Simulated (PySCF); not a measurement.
**NMR shielding calculation, with input and output: C$_{4}$H$_{13}$NSi**

C$_{4}$H$_{13}$NSi, computed with GIAO PBE0/pcSseg-1 NMR shielding, non-relativistic, gas phase (PySCF 2.14.0).

The geometry comes from this level: GFN2-xTB, MD frame at 425 fs, 400 K. It belongs to a series of runs on one base structure; here: MD frame at 425 fs, 400 K. Figures and captions count atoms from 1; the log counts them from 0 in places.

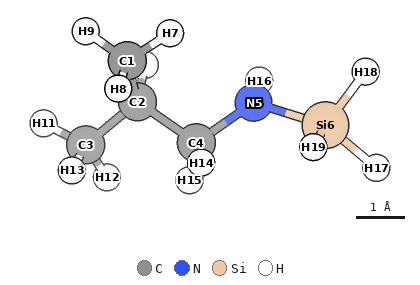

The structure as given in the input (ball-and-stick view, seen at a tilt; atoms are numbered from 1 in the order of the input).

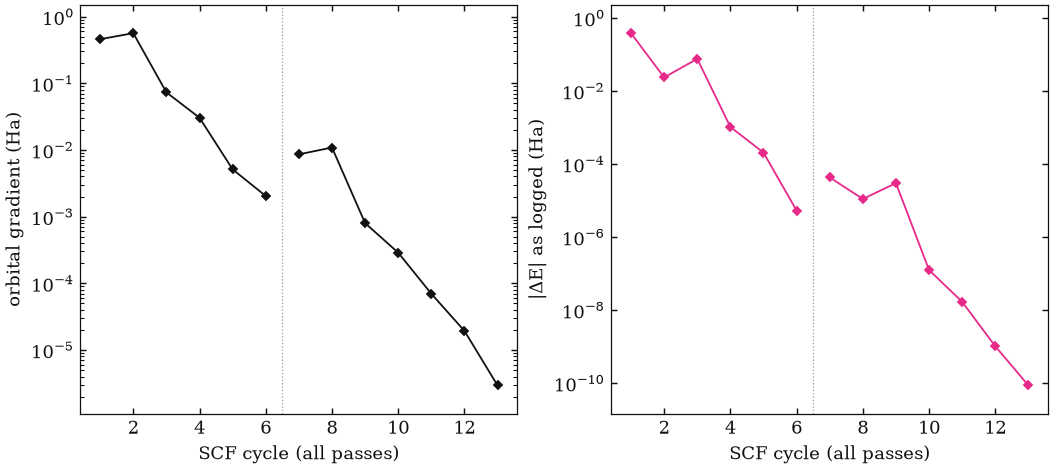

Convergence of the self-consistent field: orbital gradient and size of the energy change against the SCF cycle. The dotted line marks the change from a coarse to the final integration grid. The first 6 cycles use a coarse grid, the final grid takes over at cycle 7, and the field converges after 13 cycles in all.

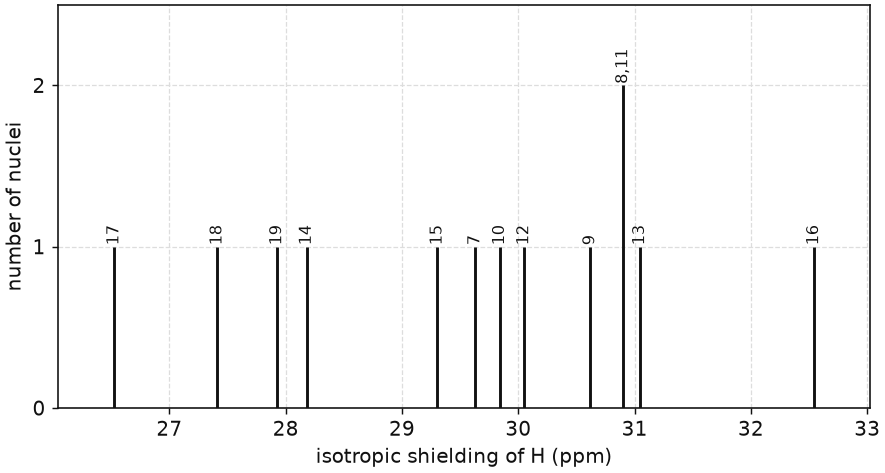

Isotropic shieldings of the hydrogen nuclei in this fixed geometry, labelled by atom number; shielding grows to the right, so chemical shift grows to the left. The least shielded is H17 (26.5 ppm), the most shielded H16 (32.5 ppm).

The input and output of the run follow.

### Input
```
{"job": {"kind": "nmr", "xc": "PBE0", "basis": "pcSseg-1", "pop": false}, "charge": 0, "multiplicity": 1}
C     -1.642400     0.055200     1.096600
C     -1.113600    -0.950600     0.077100
C     -1.776300    -2.268900     0.008000
C      0.368600    -1.245700     0.234400
N      1.164900    -0.110600    -0.347300
Si     2.751800     0.204700     0.309100
H     -1.028000     0.940200     0.996700
H     -1.594100    -0.313300     2.140700
H     -2.693100     0.261100     0.929200
H     -1.265400    -0.393700    -0.885800
H     -2.773700    -2.278000    -0.355400
H     -1.100600    -2.903000    -0.598900
H     -1.841500    -2.639700     1.020500
H      0.622200    -1.322300     1.343400
H      0.537300    -2.178300    -0.225800
H      1.094900     0.141200    -1.297900
H      4.090400    -0.346400    -0.135300
H      3.103400     1.589700     0.194000
H      2.691700     0.021000     1.712900
```

The first line tells a small driver script what to run in PySCF; the rest is the geometry in Å.

Run as:
```bash
OMP_NUM_THREADS=1 python <driver script> task.json out
```

### Log
```
coarse grid: 15096 points
cycle   1  E = -503.9632574900  dE =  3.810e-01  |g| = 4.582e-01  |ddm| = 3.652e+00
cycle   2  E = -503.9398407760  dE =  2.342e-02  |g| = 5.639e-01  |ddm| = 9.097e-01
cycle   3  E = -504.0153290944  dE = -7.549e-02  |g| = 7.309e-02  |ddm| = 5.489e-01
cycle   4  E = -504.0163610550  dE = -1.032e-03  |g| = 3.039e-02  |ddm| = 8.754e-02
cycle   5  E = -504.0165646916  dE = -2.036e-04  |g| = 5.112e-03  |ddm| = 2.872e-02
cycle   6  E = -504.0165699925  dE = -5.301e-06  |g| = 2.038e-03  |ddm| = 6.158e-03
final grid: 137592 points
cycle   7  E = -504.0492339878  dE = -4.271e-05  |g| = 8.586e-03  |ddm| = 3.150e-02
cycle   8  E = -504.0492229989  dE =  1.099e-05  |g| = 1.087e-02  |ddm| = 1.764e-02
cycle   9  E = -504.0492527778  dE = -2.978e-05  |g| = 7.997e-04  |ddm| = 1.015e-02
cycle  10  E = -504.0492529019  dE = -1.241e-07  |g| = 2.878e-04  |ddm| = 8.921e-04
cycle  11  E = -504.0492529186  dE = -1.672e-08  |g| = 6.973e-05  |ddm| = 2.918e-04
cycle  12  E = -504.0492529196  dE = -1.013e-09  |g| = 1.932e-05  |ddm| = 7.707e-05
cycle  13  E = -504.0492529197  dE = -8.572e-11  |g| = 2.936e-06  |ddm| = 1.581e-05
converged SCF energy = -504.0492529197

GIAO shielding tensors (ppm)
atom      isotropic    diamagn.    paramagn.     s11        s22        s33       span
  0 C      164.854     246.895     -82.041    142.856    165.519    186.188     43.332
  1 C      148.118     246.572     -98.454    125.586    154.368    164.400     38.813
  2 C      162.355     247.556     -85.201    136.506    162.281    188.278     51.772
  3 C      116.329     246.316    -129.986     94.728    107.211    147.049     52.321
  4 N      244.343     320.131     -75.788    206.210    252.822    273.996     67.786
  5 Si     409.532     878.932    -469.400    344.008    366.693    517.895    173.887
  6 H       29.628      31.521      -1.893     24.680     29.593     34.613      9.933
  7 H       30.892      30.332       0.560     27.351     28.617     36.707      9.356
  8 H       30.617      30.229       0.388     26.259     28.081     37.512     11.253
  9 H       29.841      33.127      -3.286     26.916     28.451     34.154      7.238
 10 H       30.908      29.461       1.447     26.777     27.882     38.064     11.288
 11 H       30.049      29.502       0.547     24.889     29.766     35.491     10.602
 12 H       31.045      29.636       1.409     27.585     29.140     36.410      8.825
 13 H       28.180      31.526      -3.346     24.808     29.482     30.249      5.441
 14 H       29.304      33.553      -4.249     23.823     30.557     33.532      9.709
 15 H       32.542      34.799      -2.257     23.839     31.013     42.773     18.934
 16 H       26.525      27.286      -0.761     22.828     24.353     32.393      9.565
 17 H       27.412      29.685      -2.273     23.339     25.685     33.211      9.872
 18 H       27.925      30.217      -2.292     24.247     26.634     32.894      8.647
```

### Summary

```csv
quantity,value
outcome,converged
total energy,−504.049253 hartree
HOMO,−7.01 eV
LUMO,0.60 eV
dipole moment,1.86 D
"isotropic shielding, C",116.3 to 164.9 ppm
"isotropic shielding, N",244.3 ppm
"isotropic shielding, Si",409.5 ppm
"isotropic shielding, H",26.5 to 32.5 ppm
hardware,"1 CPU thread, shared host"
wall time,61 s
peak memory,0.82 GiB
```

Hardware: one thread of Intel Xeon at 2.5 GHz. The machine was shared with other jobs.
